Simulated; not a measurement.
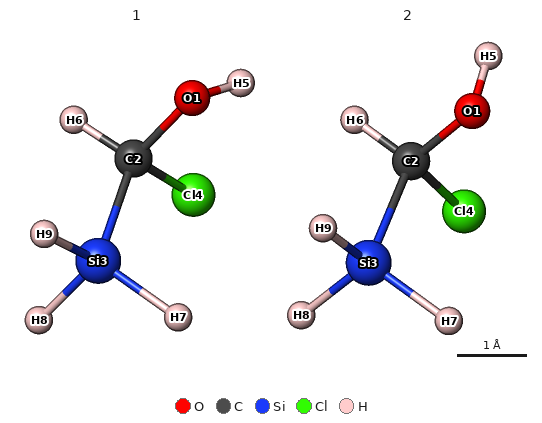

Two geometries of CH₅ClOSi (coarse preliminary run), drawn at one scale. One is the start of a relaxation, the other its converged end. The picture is a ball-and-stick view, seen from a free direction.

Computed with RKS PBE-D4/def2-SVP. (force threshold 0.03 eV/Å; at most 200 steps)

> Which geometry has the lower energy?

Structure 2 is the relaxed one. The start comes from a force field. H5 moves most after the best rigid fit: 0.58 Å. Largest moves by element: H 0.58 Å, Cl 0.29 Å, O 0.23 Å, C 0.11 Å, Si 0.08 Å. Near-neighbour distances that change, for instance: C2–Cl4 1.746 → 1.873 Å, C2–Si3 1.841 → 1.919 Å, Si3–H8 1.438 → 1.501 Å, O1–H5 1.031 → 0.978 Å. Bond angles that change, for instance: Cl4–C2–H6 109.1° → 102.3°, O1–C2–Cl4 105.9° → 112.5°, O1–C2–Si3 116.1° → 109.6°. Among other motions, groups turn about O1–C2 by about 55°. Over 7 geometry steps the energy falls by 13.0 kcal/mol. The largest force component goes from 2.8 to 0.0087 eV/Å.

Cost: the run behind this (9 atoms in its input) took 13 s (wall time) on 2 threads of Arm Neoverse V2. Launch command: `dft run in.yaml --threads 2 --pin off --events-out ev --progress --plain --max-ram 4352MiB`. The host was shared, so the time is rough. The program was a development build.
